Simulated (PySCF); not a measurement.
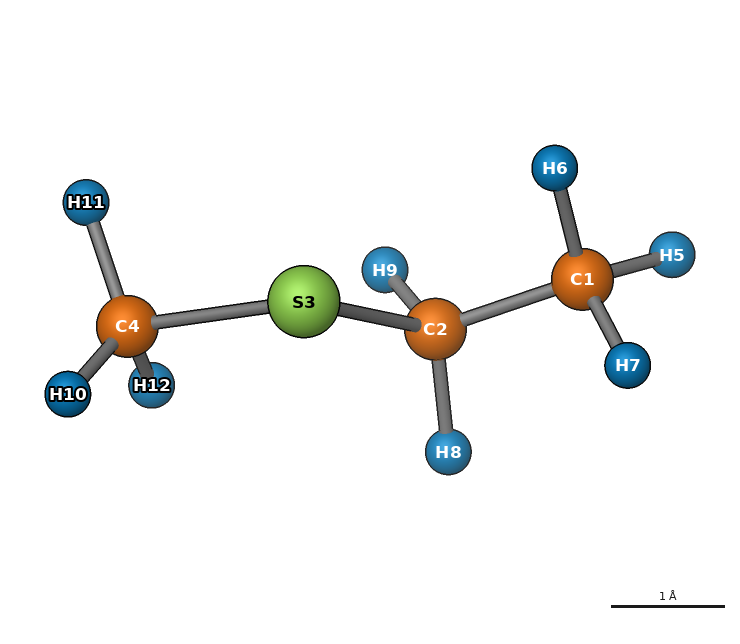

Orthographic view with a scale bar. Geometry: a frame of a GFN2-xTB molecular-dynamics simulation, not a minimum.

Write Cartesian coordinates in Å in the frame of the picture: x to the right, y up, z towards the viewer, origin at the mean of the atomic positions.

```xyz
12
C3H8S
C    1.89   0.28   0.10
C    0.58  -0.17  -0.38
S   -0.59   0.08   1.04
C   -2.17  -0.14   0.21
H    2.69   0.50  -0.74
H    1.65   1.27   0.67
H    2.30  -0.49   0.76
H    0.70  -1.26  -0.81
H    0.13   0.36  -1.18
H   -2.70  -0.74   0.94
H   -2.54   0.97   0.08
H   -1.95  -0.67  -0.70
```

The PBE0/pcSseg-1 NMR shielding run behind this (12 atoms in its input) took 25 s of wall time on one thread (processor not recorded).
